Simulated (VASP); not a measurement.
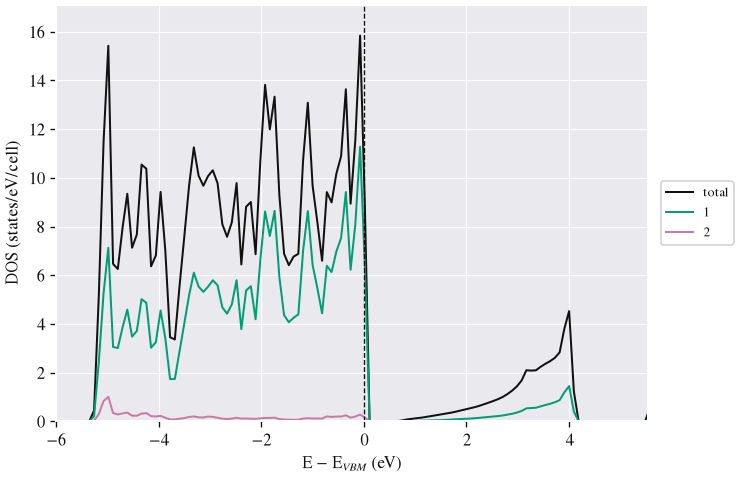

Density of states. Energies are counted from the top of the valence band. The partial curves are projected inside the PAW spheres; the rest of the total lies in parts that aren't drawn and between the spheres.

System: Be₃CdO₄, space group P-62c (No. 190), 16 atoms in the cell; a = 4.580 Å, c = 8.789 Å (hexagonal axes).

Level of theory: PBE, VASP PAW PBE potentials, release 64 (Be, Cd, O), no spin polarisation, no spin-orbit coupling, 8×8×4 k mesh in the self-consistent step, 520 eV cutoff, Gaussian smearing of 0.1 eV; code VASP.

### Assign each number in the legend. The candidates: Cd d, O p.

1 is O p; 2 is Cd d.

### Is there a gap at the Fermi level, and how wide?

There is a gap; over the k points computed it is 0.54 eV.

The density of states was taken on a 12×12×6 mesh with the tetrahedron method. LDA, GGA and most meta-GGA functionals understate gaps. The cell was built by a generator and needn't be a form met in nature.

Cost: the VASP run behind this (16 atoms in its input) needed 65 s on 8 MPI ranks of AMD EPYC 9R45 (Zen 5). Launch command: `mpirun -np 8 vasp_std > vasp.out`. The host was shared with other jobs.
